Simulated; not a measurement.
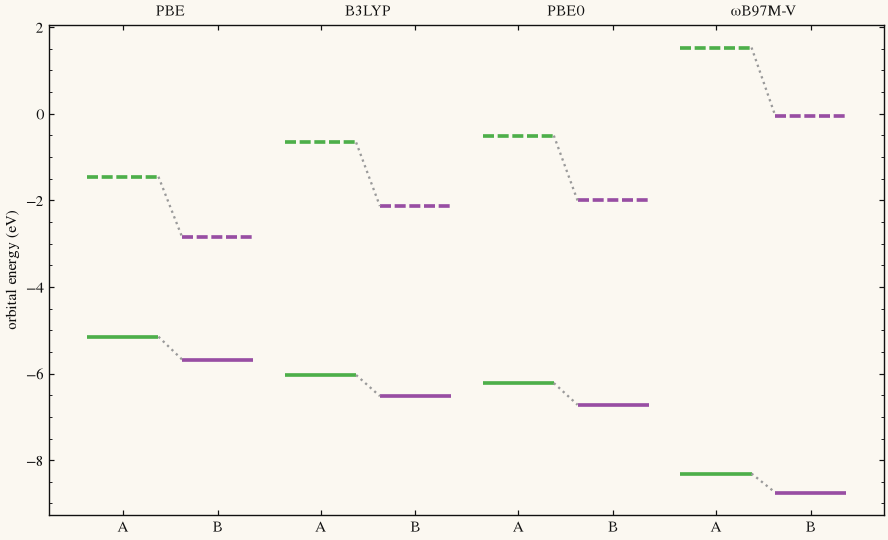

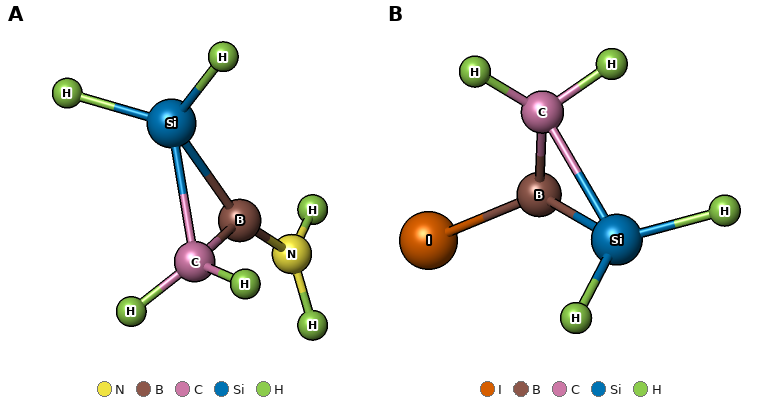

One change: A, CH₆BNSi (SMILES NB1C[SiH2]1), becomes B, CH₄BISi (SMILES IB1C[SiH2]1). NH₂ on B is replaced by I. HOMO (solid) and LUMO (dashed) computed in def2-TZVPP at PBE0-D4/def2-TZVP geometries, both minima by their frequencies, gas phase. Empty levels above zero depend strongly on the basis.

Question: What does the change do to HOMO and LUMO?

Answer: PBE: the HOMO falls by 0.53 eV, the LUMO falls by 1.40 eV, and the separation goes from 3.69 to 2.83 eV. B3LYP: the HOMO falls by 0.49 eV, the LUMO falls by 1.47 eV, and the separation goes from 5.37 to 4.39 eV. PBE0: the HOMO falls by 0.50 eV, the LUMO falls by 1.50 eV, and the separation goes from 5.71 to 4.72 eV. ωB97M-V: the HOMO falls by 0.44 eV, the LUMO falls by 1.57 eV, and the separation goes from 9.84 to 8.70 eV.

Question: Do the functionals agree on the effect?

Answer: They agree on the direction for both levels; the HOMO shift lies between −0.53 and −0.44 eV and the LUMO shift between −1.57 and −1.40 eV, while the separations themselves differ by up to 6.1 eV between functionals.

Known limits of this run: core potentials past krypton; spin-orbit coupling is left out, and with I it can shift these values.
